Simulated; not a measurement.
# Run report: C2H7GeOP, nudged elastic band

The run: nudged elastic band of C2H7GeOP. Method and program: RKS LDA/def2-SVP.

It belongs to a series of runs on one base structure; here: band between the two ends. Figures and captions count atoms from 1; the log counts them from 0 in places.

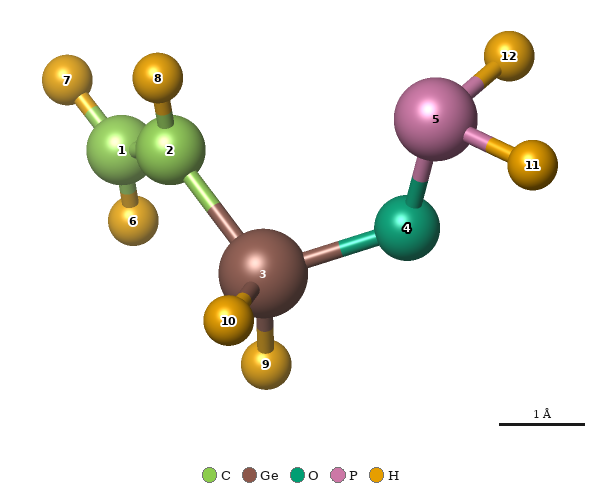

**Figure 1.** The structure as given in the input (ball-and-stick view, seen at a tilt; atoms are numbered from 1 in the order of the input). Sticks mark near contacts.

## Key numbers

| quantity | value |
| --- | --- |
| outcome | converged |
| highest image above the start | 0.009 eV |
| highest image above the end | 0.002 eV |
| hardware | 2 threads of Arm Neoverse V1, 24 GiB of memory available, shared host |
| wall time | 61 s (CPU time 2 min) |
| peak memory | 0.18 GiB |

## Remarks

Whether the highest image is a saddle point, and of what order, was not checked.

## Input file
```yaml
crystal:
  periodic: [false, false, false]
  atoms:
    - { symbol: C, position_ang: [-0.074235, 1.612948, 1.759747] }
    - { symbol: C, position_ang: [-0.336524, 0.417712, 1.217925] }
    - { symbol: Ge, position_ang: [-0.867097, 0.264319, -0.619603] }
    - { symbol: O, position_ang: [0.428717, -0.551499, -1.556668] }
    - { symbol: P, position_ang: [0.924598, -2.059611, -1.054168] }
    - { symbol: H, position_ang: [-0.148371, 2.54643, 1.168136] }
    - { symbol: H, position_ang: [0.229147, 1.727483, 2.817879] }
    - { symbol: H, position_ang: [-0.246233, -0.500953, 1.829627] }
    - { symbol: H, position_ang: [-0.956614, 1.666181, -1.255782] }
    - { symbol: H, position_ang: [-2.161547, -0.567205, -0.798993] }
    - { symbol: H, position_ang: [0.924756, -2.742122, -2.335249] }
    - { symbol: H, position_ang: [2.360402, -1.868784, -1.138751] }
basis:
  gaussian: { orbitals: def2-SVP }
hamiltonian:
  xc: lda
neb:
  order_check: false
  images: 7
  f_tol: 0.05
  max_iterations: 60
  initial_path: idpp
  final_atoms:
    - { symbol: C, position_ang: [-0.24384579, 1.88587279, 1.7845384] }
    - { symbol: C, position_ang: [-0.32222206, 0.59248159, 1.45110694] }
    - { symbol: Ge, position_ang: [-0.6571661, 0.06889546, -0.35916339] }
    - { symbol: O, position_ang: [0.76775986, -0.87059657, -0.89878881] }
    - { symbol: P, position_ang: [0.61833242, -2.18625145, -1.9048209] }
    - { symbol: H, position_ang: [-0.35107022, 2.68600923, 1.02596226] }
    - { symbol: H, position_ang: [-0.06595551, 2.2174752, 2.825152] }
    - { symbol: H, position_ang: [-0.20358401, -0.1888731, 2.22635443] }
    - { symbol: H, position_ang: [-0.76096371, 1.34775808, -1.22668379] }
    - { symbol: H, position_ang: [-1.88285495, -0.8634017, -0.53427019] }
    - { symbol: H, position_ang: [1.48007155, -1.75700424, -2.99556985] }
    - { symbol: H, position_ang: [1.69849751, -2.98746628, -1.35971709] }
```

Launched with:
```bash
dft run input.yaml --threads 2 --pin off --max-ram 3072MiB --backend cpu --events-out ev --progress --plain --runs-dir out
```

## Log
```
Engine: dft, aarch64-unknown-linux-gnu
Functional definition: SPW92
  exchange = slater_x
  correlation = pw_c
1423 factors; their error is unknown
mean field evaluation 1: about -69861.2730 eV, gradient 7.3e1 eV
mean field evaluation 2: about -69814.6931 eV, gradient 1.6e2 eV
mean field evaluation 4: about -69872.2896 eV, gradient 1.1e1 eV
mean field evaluation 8: about -69872.5451 eV, gradient 1.4e-1 eV
mean field evaluation 16: about -69872.4797 eV, gradient 1.3e-3 eV
mean field -69872.47971475 eV, -2567.7662682491 hartree, gradient 2.3e-5 eV, S^2 0.000000; 0 other end points of the search recorded, 0 dependent functions left out
the calculation of the forces begins
reference -69872.47975129 eV, -2567.7662695922 hartree; 37, 37 occupied and 90, 90 virtual orbitals, 1423 factors
1423 factors; their error is unknown
mean field evaluation 32: about -69872.4723 eV, gradient 3.9e-2 eV
mean field -69872.47229683 eV, -2567.7659956456 hartree, gradient 1.8e-5 eV, S^2 0.000000; 0 other end points of the search recorded, 0 dependent functions left out
[... from here on the field's lines of each further geometry are left out, up to the last ...]
NEB iter   1: max|band force component| = 5.315e-1 eV/Å  barrier→ = 0.0319 eV  barrier← = 0.0245 eV  Δτ_max = 0.0792 Å  (261 SCF iters)
NEB iter   2: max|band force component| = 1.246e-1 eV/Å  barrier→ = 0.0189 eV  barrier← = 0.0115 eV  CI = image 5  Δτ_max = 0.1021 Å  (206 SCF iters)
NEB iter   3: max|band force component| = 9.906e-2 eV/Å  barrier→ = 0.0112 eV  barrier← = 0.0038 eV  CI = image 5  Δτ_max = 0.0188 Å  (203 SCF iters)
the calculation of the forces begins
reference -69872.47203980 eV, -2567.7659862001 hartree; 37, 37 occupied and 90, 90 virtual orbitals, 1423 factors
1423 factors; their error is unknown
mean field -69872.47072127 eV, -2567.7659377449 hartree, gradient 1.3e-5 eV, S^2 0.000000; 1 other end points of the search recorded, 0 dependent functions left out
the calculation of the forces begins
reference -69872.47075792 eV, -2567.7659390918 hartree; 37, 37 occupied and 90, 90 virtual orbitals, 1423 factors
NEB iter   4: max|band force component| = 4.974e-2 eV/Å  barrier→ = 0.0090 eV  barrier← = 0.0016 eV  CI = image 5  Δτ_max = 0.0000 Å  (421 SCF iters)
```

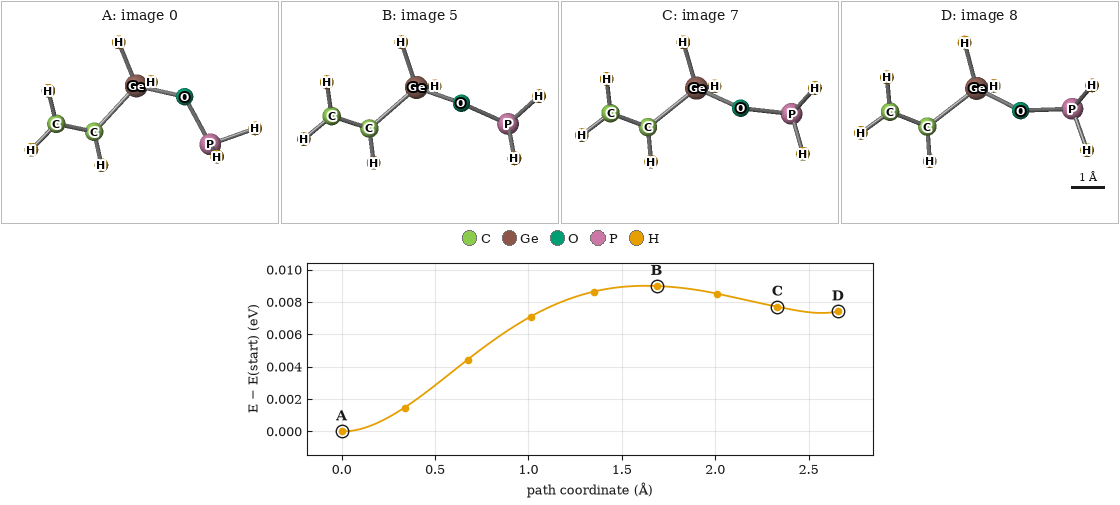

**Figure 2.** Images of the last band (counted from 0; ball-and-stick, seen at a tilt) above the energy along the path; the line is a cubic interpolation that uses the forces. The highest image is number 5, 0.009 eV above the start and 0.002 eV above the end (the climbing image); the end lies 0.007 eV above the start. The path is 2.66 Å long. The band converged in 4 iterations.

```
Total energy: -69872.47075792 eV, -2567.7659390918 hartree
Atom 0 at    -0.067816     1.984381     1.616030 Å, force     0.007806    -0.025577    -0.008295 eV/Å
Atom 1 at    -0.186022     0.678546     1.348626 Å, force     0.004211    -0.010740     0.000956 eV/Å
Atom 2 at    -0.778606     0.079140    -0.373028 Å, force     0.012947    -0.026311    -0.012953 eV/Å
Atom 3 at     0.573765    -0.756427    -1.196353 Å, force    -0.000174     0.011953    -0.018180 eV/Å
Atom 4 at     0.607539    -2.399862    -1.440427 Å, force    -0.007604     0.039818     0.014693 eV/Å
Atom 5 at    -0.295573     2.751848     0.850619 Å, force    -0.008171     0.011011     0.007049 eV/Å
Atom 6 at     0.265451     2.356326     2.603530 Å, force    -0.003033     0.009198    -0.005870 eV/Å
Atom 7 at     0.057994    -0.070089     2.126957 Å, force    -0.002946     0.003246     0.010436 eV/Å
Atom 8 at    -1.097414     1.317494    -1.239642 Å, force    -0.002120     0.003219    -0.003070 eV/Å
Atom 9 at    -1.942305    -0.942195    -0.302305 Å, force     0.001921     0.001868     0.008342 eV/Å
Atom 10 at     0.939985    -2.417760    -2.855287 Å, force     0.004642    -0.000102     0.005951 eV/Å
Atom 11 at     2.000001    -2.636502    -1.104619 Å, force    -0.007480    -0.017582     0.000940 eV/Å
Dipole moment:    -0.069516     0.149390     0.211621 e Å
this run last wrote the band of iteration 4 to [file]
```

## The last band as extended XYZ (Å, eV, eV/Å)
```
12
Properties=species:S:1:pos:R:3:forces:R:3 image=0 energy=-69872.47971
C    -0.0742    1.6129    1.7597    0.0028   0.0026  -0.0011
C    -0.3365    0.4177    1.2179    0.0021   0.0020  -0.0011
Ge   -0.8671    0.2643   -0.6196    0.0047  -0.0019   0.0015
O     0.4287   -0.5515   -1.5567    0.0008  -0.0012  -0.0018
P     0.9246   -2.0596   -1.0542   -0.0002   0.0002  -0.0011
H    -0.1484    2.5464    1.1681   -0.0056   0.0000   0.0009
H     0.2291    1.7275    2.8179    0.0027  -0.0007  -0.0007
H    -0.2462   -0.5010    1.8296   -0.0066  -0.0029   0.0003
H    -0.9566    1.6662   -1.2558   -0.0005   0.0004   0.0005
H    -2.1615   -0.5672   -0.7990   -0.0002   0.0008   0.0018
H     0.9248   -2.7421   -2.3352   -0.0002   0.0001   0.0003
H     2.3604   -1.8688   -1.1388    0.0002   0.0005   0.0003
12
Properties=species:S:1:pos:R:3:forces:R:3 image=1 energy=-69872.47824
C    -0.0727    1.6933    1.7398   -0.0106  -0.0090   0.0058
C    -0.3038    0.4691    1.2510    0.0070  -0.0023  -0.0045
Ge   -0.8453    0.2289   -0.5739   -0.0049  -0.0114   0.0020
O     0.4567   -0.5793   -1.5061    0.0108  -0.0217  -0.0061
P     0.8620   -2.1506   -1.1289   -0.0131   0.0475  -0.0019
H    -0.1780    2.5976    1.1088    0.0015   0.0017   0.0006
H     0.2296    1.8619    2.7910    0.0069   0.0016  -0.0034
H    -0.1879   -0.4192    1.9021   -0.0015  -0.0001   0.0013
H    -0.9808    1.6066   -1.2529   -0.0004   0.0029  -0.0029
H    -2.1168   -0.6465   -0.7050    0.0011   0.0020   0.0017
H     0.9074   -2.7025   -2.4709    0.0023  -0.0039   0.0052
H     2.3065   -2.0144   -1.1208    0.0007  -0.0073   0.0022
12
Properties=species:S:1:pos:R:3:forces:R:3 image=2 energy=-69872.47527
C    -0.0691    1.7716    1.7154   -0.0091  -0.0175   0.0035
C    -0.2732    0.5220    1.2818    0.0095  -0.0053  -0.0047
Ge   -0.8275    0.1928   -0.5252   -0.0009  -0.0239  -0.0048
O     0.4818   -0.6150   -1.4457    0.0055  -0.0033  -0.0142
P     0.7964   -2.2323   -1.2073   -0.0125   0.0448   0.0068
H    -0.2022    2.6440    1.0460    0.0009   0.0050   0.0030
H     0.2379    1.9928    2.7553    0.0061   0.0046  -0.0048
H    -0.1297   -0.3336    1.9701   -0.0015   0.0005   0.0044
H    -1.0085    1.5420   -1.2497   -0.0014   0.0053  -0.0046
H    -2.0732   -0.7248   -0.6066    0.0009   0.0032   0.0043
H     0.9018   -2.6495   -2.5943    0.0033  -0.0029   0.0069
H     2.2426   -2.1653   -1.1056   -0.0007  -0.0106   0.0040
12
Properties=species:S:1:pos:R:3:forces:R:3 image=3 energy=-69872.47262
C    -0.0658    1.8469    1.6865   -0.0035  -0.0235  -0.0016
C    -0.2434    0.5753    1.3086    0.0099  -0.0079  -0.0026
Ge   -0.8112    0.1561   -0.4751    0.0054  -0.0309  -0.0111
O     0.5085   -0.6564   -1.3747    0.0002   0.0177  -0.0174
P     0.7303   -2.3024   -1.2866   -0.0108   0.0328   0.0108
H    -0.2281    2.6857    0.9816   -0.0019   0.0083   0.0056
H     0.2493    2.1193    2.7117    0.0030   0.0075  -0.0055
H    -0.0692   -0.2460    2.0305   -0.0020   0.0014   0.0073
H    -1.0388    1.4727   -1.2460   -0.0024   0.0059  -0.0048
H    -2.0291   -0.8014   -0.5056    0.0008   0.0033   0.0067
H     0.9054   -2.5837   -2.7010    0.0044  -0.0011   0.0075
H     2.1692   -2.3212   -1.0957   -0.0032  -0.0134   0.0051
12
Properties=species:S:1:pos:R:3:forces:R:3 image=4 energy=-69872.47107
C    -0.0651    1.9183    1.6533    0.0038  -0.0267  -0.0065
C    -0.2140    0.6280    1.3308    0.0080  -0.0099  -0.0002
Ge   -0.7949    0.1185   -0.4244    0.0109  -0.0315  -0.0141
O     0.5392   -0.7033   -1.2920   -0.0016   0.0231  -0.0171
P     0.6663   -2.3590   -1.3648   -0.0098   0.0315   0.0119
H    -0.2589    2.7221    0.9164   -0.0056   0.0107   0.0075
H     0.2592    2.2409    2.6610   -0.0006   0.0093  -0.0062
H    -0.0059   -0.1577    2.0827   -0.0026   0.0023   0.0093
H    -1.0693    1.3983   -1.2424   -0.0028   0.0048  -0.0042
H    -1.9846   -0.8744   -0.4037    0.0010   0.0025   0.0081
H     0.9174   -2.5068   -2.7884    0.0051   0.0000   0.0074
H     2.0876   -2.4800   -1.0945   -0.0057  -0.0161   0.0041
12
Properties=species:S:1:pos:R:3:forces:R:3 image=5 energy=-69872.47072
C    -0.0678    1.9844    1.6160    0.0078  -0.0256  -0.0083
C    -0.1860    0.6785    1.3486    0.0042  -0.0107   0.0010
Ge   -0.7786    0.0791   -0.3730    0.0129  -0.0263  -0.0130
O     0.5738   -0.7564   -1.1964   -0.0002   0.0120  -0.0182
P     0.6075   -2.3999   -1.4404   -0.0076   0.0398   0.0147
H    -0.2956    2.7518    0.8506   -0.0082   0.0110   0.0070
H     0.2655    2.3563    2.6035   -0.0030   0.0092  -0.0059
H     0.0580   -0.0701    2.1270   -0.0029   0.0032   0.0104
H    -1.0974    1.3175   -1.2396   -0.0021   0.0032  -0.0031
H    -1.9423   -0.9422   -0.3023    0.0019   0.0019   0.0083
H     0.9400   -2.4178   -2.8553    0.0046  -0.0001   0.0060
H     2.0000   -2.6365   -1.1046   -0.0075  -0.0176   0.0009
12
Properties=species:S:1:pos:R:3:forces:R:3 image=6 energy=-69872.47119
C    -0.0768    2.0428    1.5763    0.0120  -0.0190  -0.0068
C    -0.1585    0.7246    1.3620   -0.0006  -0.0096   0.0005
Ge   -0.7602    0.0388   -0.3227    0.0119  -0.0181  -0.0090
O     0.6093   -0.8153   -1.0960   -0.0008  -0.0074  -0.0197
P     0.5586   -2.4248   -1.5083   -0.0024   0.0497   0.0190
H    -0.3401    2.7727    0.7859   -0.0098   0.0084   0.0054
H     0.2615    2.4634    2.5424   -0.0044   0.0069  -0.0049
H     0.1221    0.0145    2.1636   -0.0030   0.0038   0.0096
H    -1.1170    1.2332   -1.2375   -0.0005   0.0012  -0.0021
H    -1.9043   -1.0001   -0.2022    0.0020   0.0011   0.0065
H     0.9682   -2.3252   -2.8997    0.0033  -0.0011   0.0041
H     1.9142   -2.7797   -1.1296   -0.0077  -0.0159  -0.0025
12
Properties=species:S:1:pos:R:3:forces:R:3 image=7 energy=-69872.47200
C    -0.0917    2.0937    1.5338    0.0087  -0.0086  -0.0020
C    -0.1319    0.7661    1.3721   -0.0038  -0.0071  -0.0007
Ge   -0.7405   -0.0043   -0.2720    0.0048  -0.0061  -0.0028
O     0.6437   -0.8792   -0.9935   -0.0013  -0.0228  -0.0209
P     0.5190   -2.4326   -1.5740    0.0038   0.0461   0.0200
H    -0.3930    2.7837    0.7215   -0.0069   0.0034   0.0017
H     0.2468    2.5629    2.4770   -0.0027   0.0035  -0.0027
H     0.1851    0.0972    2.1951   -0.0014   0.0033   0.0065
H    -1.1297    1.1430   -1.2351    0.0011  -0.0002  -0.0010
H    -1.8704   -1.0514   -0.1000    0.0018   0.0009   0.0039
H     1.0127   -2.2235   -2.9255    0.0014  -0.0021   0.0014
H     1.8267   -2.9107   -1.1653   -0.0054  -0.0104  -0.0035
12
Properties=species:S:1:pos:R:3:forces:R:3 image=8 energy=-69872.47230
C    -0.0912    2.0584    1.5982    0.0054  -0.0006   0.0000
C    -0.1221    0.7331    1.4175   -0.0027   0.0012   0.0002
Ge   -0.7119   -0.0128   -0.2436    0.0003  -0.0006   0.0011
O     0.6725   -0.9206   -0.9244   -0.0042  -0.0029  -0.0050
P     0.4614   -2.3491   -1.7492    0.0149   0.0067  -0.0053
H    -0.3859    2.7589    0.7922    0.0006  -0.0030   0.0018
H     0.2310    2.5167    2.5525   -0.0029  -0.0010  -0.0013
H     0.1852    0.0539    2.2359    0.0002   0.0027  -0.0021
H    -1.0591    1.1501   -1.2058   -0.0003  -0.0004   0.0008
H    -1.8725   -1.0308   -0.1062    0.0007  -0.0001  -0.0003
H     1.0928   -1.9962   -3.0115   -0.0048  -0.0047   0.0137
H     1.6769   -3.0166   -1.3217   -0.0073   0.0027  -0.0037
```
